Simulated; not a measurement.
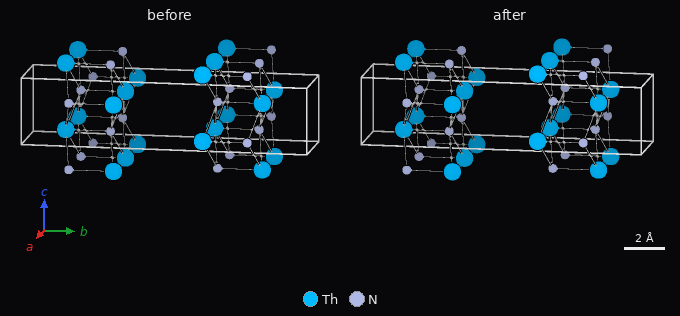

The structure of a crystal of ThN (built on the CrB type) (coarse preliminary run) before (left) and after (right) a relaxation, at one scale.

The picture is a ball-and-stick view of the conventional cell (2 times the calculation's cell), seen slightly off an axis. Lengths and directions refer to the drawn axes.

Case: volume 22.016 Å^3/atom.

All numbers below come from DFT PBE, scalar-relativistic, plane waves, PAW. (plane-wave cutoff 420 eV; k-point mesh 6 × 6 × 6; occupations gaussian; smearing width 0.05 eV; no spin polarisation; cell relaxed at fixed volume; force threshold 0.04 eV/Å; at most 40 steps)

> Describe what moved and what it gained.

The energy falls by 60.7 meV per cell of the calculation in 4 accepted moves (6 points after the start). Largest force component: 0.92 eV/Å at the start, 0.015 eV/Å at the end. The pressure goes from 2.80 to −1.55 GPa. The line search rejected the trial step at point 1 of the run. The SCF was repeated once at an unchanged geometry on a basis and grid sized afresh for the cell, which shifted the energy by 0.1 meV per cell of the calculation at most. The largest moves relative to the cell, 0.056 Å, are those of Th atoms. Largest moves by element: Th 0.056 Å, N 0.035 Å. The drawn cell changes at constant volume: a 3.455 → 3.488 Å (+1.0 %), b 14.767 → 14.476 Å (−2.0 %), c 3.452 → 3.488 Å (+1.0 %). Near-neighbour distances that change, for instance: N–Th 2.318 → 2.363 Å, Th–Th 3.452 → 3.488 Å, N–Th 2.486 → 2.512 Å. The space group stays Cmcm (No. 63). The run took 32 s on 2 threads of Arm Neoverse V1, with other jobs on the host, peak memory 0.41 GiB.
